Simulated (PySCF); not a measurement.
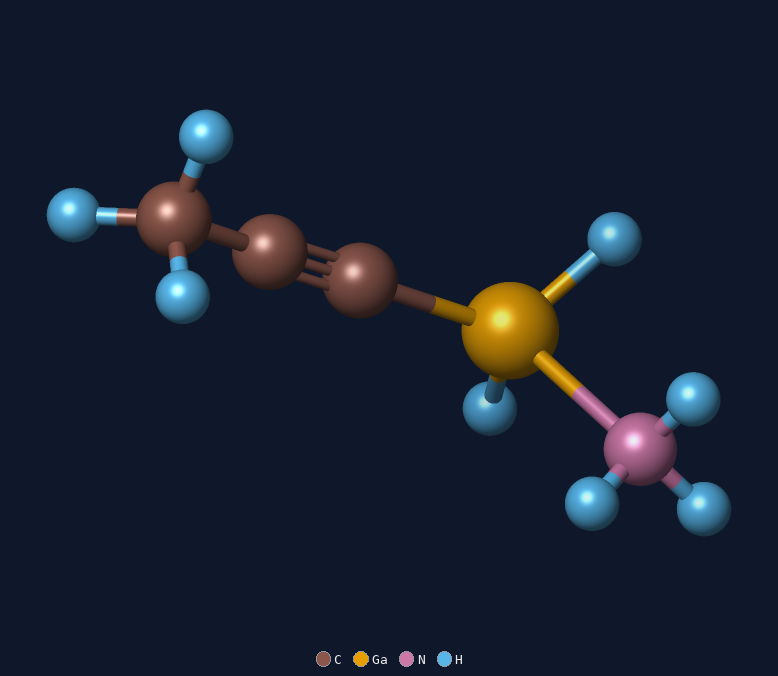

The picture shows a molecular structure as a ball-and-stick model.

Geometry: a frame of a GFN2-xTB molecular-dynamics simulation, not a minimum.

Which formula does it have?

C₃H₈GaN, 13 atoms: 3 carbon, 8 hydrogen, 1 gallium and 1 nitrogen.

Name some functional groups or characteristic bonds that it holds.

Among them: alkyne.

Give a SMILES string for it.

CC#[C][GaH2-][NH3+]

How many bonds of each kind are drawn?

3 C–H, 3 N–H, 2 C–C, 2 Ga–H, 1 C–Ga, 1 Ga–N.

Timing: the PBE0/pcSseg-1 NMR shielding run behind this (13 atoms in its input) needed 40 s on one thread (processor not recorded).
